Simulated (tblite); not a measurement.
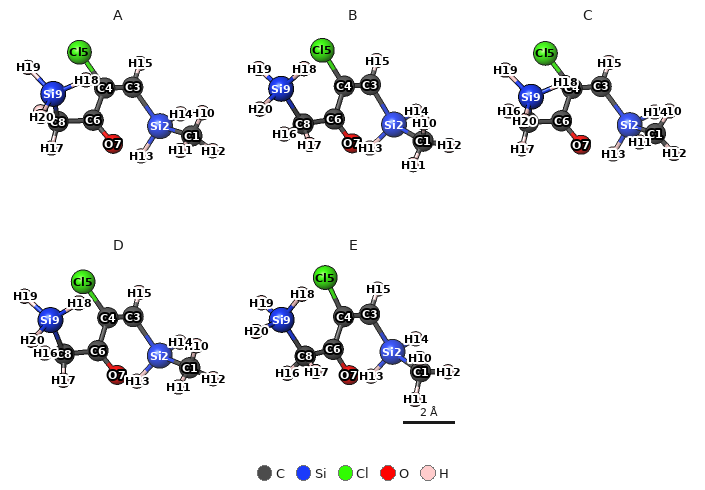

5 geometries from one relaxation of C₅H₁₁ClOSi₂, in shuffled order. Style: ball-and-stick. Shown at a tilt.

All numbers below come from GFN2-xTB geometry optimisation, gas phase (tblite 0.8.0). 

> Order the frames from highest to lowest energy.

E, B, D, A, C. They are steps 0, 64, 72, 91, 173, at +0.882 eV, +0.292 eV, +0.198 eV, +0.037 eV relative to the last. The atom that moves furthest after the best rigid fit is H17 (1.70 Å). By element the largest moves are H 1.70 Å, Cl 0.94 Å, C 0.78 Å, Si 0.74 Å, O 0.13 Å. Some distances before and after: Cl5–Si9 2.861 → 3.225 Å, C8–Si9 1.823 → 1.930 Å, Si2–C3 1.838 → 1.899 Å, C6–O7 1.275 → 1.221 Å. Bond angles that change, for instance: C6–C8–Si9 117.6° → 108.9°, Cl5–C4–C6 125.1° → 116.8°, C3–C4–Cl5 115.5° → 123.2°. Among other motions, groups turn about C6–C8 by about 70°, C1–Si2 by about 55°, C8–Si9 by about 55°. The energy falls by 0.882 eV in 173 geometry steps. Cost: 3.2 s on 1 thread of Arm Neoverse N1, on a shared host.
